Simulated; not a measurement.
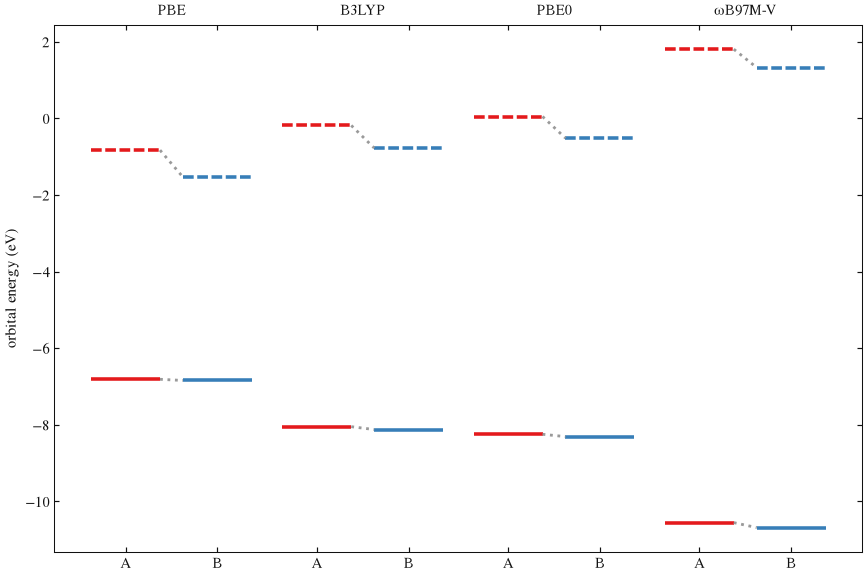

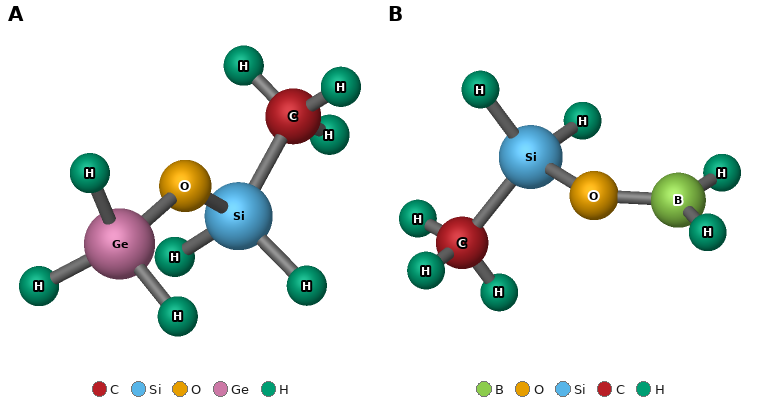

One change: A, CH₈GeOSi (SMILES C[SiH2][O][GeH3]), becomes B, CH₇BOSi (SMILES BO[SiH2]C). GeH₃ on O is replaced by BH₂. HOMO (solid) and LUMO (dashed) computed in def2-TZVPP at PBE0-D4/def2-TZVP geometries, both minima by their frequencies, gas phase. Empty levels above zero depend strongly on the basis.

Question: What does the change do to HOMO and LUMO?

Answer: PBE: the HOMO falls by 0.03 eV, the LUMO falls by 0.70 eV, and the separation goes from 5.98 to 5.31 eV. B3LYP: the HOMO falls by 0.07 eV, the LUMO falls by 0.59 eV, and the separation goes from 7.86 to 7.35 eV. PBE0: the HOMO falls by 0.06 eV, the LUMO falls by 0.56 eV, and the separation goes from 8.30 to 7.79 eV. ωB97M-V: the HOMO falls by 0.13 eV, the LUMO falls by 0.48 eV, and the separation goes from 12.36 to 12.01 eV.

Question: Do the functionals agree on the effect?

Answer: They agree on the direction for both levels; the HOMO shift lies between −0.13 and −0.03 eV and the LUMO shift between −0.70 and −0.48 eV, while the separations themselves differ by up to 6.7 eV between functionals.

Caveats: one conformer of each flexible molecule.
